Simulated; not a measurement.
# How the atoms sit in InCl₃

InCl₃, cubic, space group Pm3̄m (No. 221), a = 5.024 Å. Cell and atoms were relaxed with PBEsol.

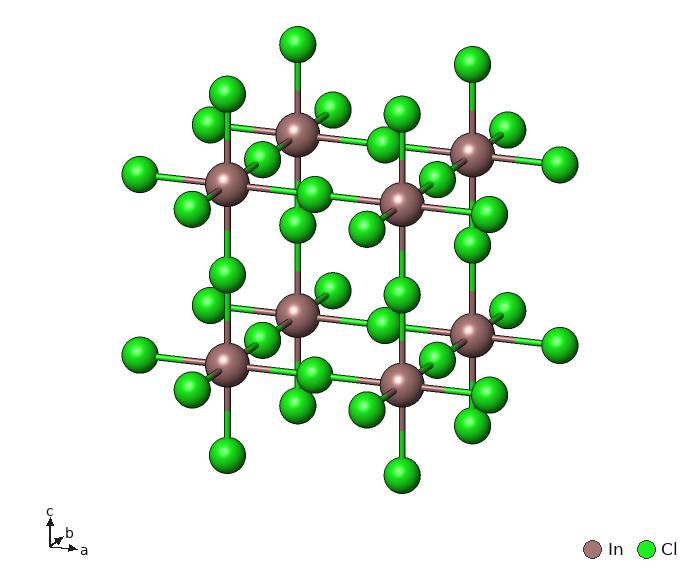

Atoms beyond the cell are drawn where they complete the neighbours of those inside.

Around each In lie six Cl, at the corners of a regular octahedron, 2.51 Å away. The InCl₆ octahedra share corners with one another. Each Cl is bound to two In. Taken together, the bonds run through the whole crystal in three dimensions.

With 1 formula unit in a cell of 126.8 Å³ the density is 2.90 g/cm³. This arrangement was built for the calculation; it isn't taken from a measured crystal.

Measured cost: 4.2 s on 4 threads of Arm Neoverse V2, shared host (cell relaxation, PBEsol, InCl3, 4 atoms, k-mesh 8×8×8, cutoff 420 eV).
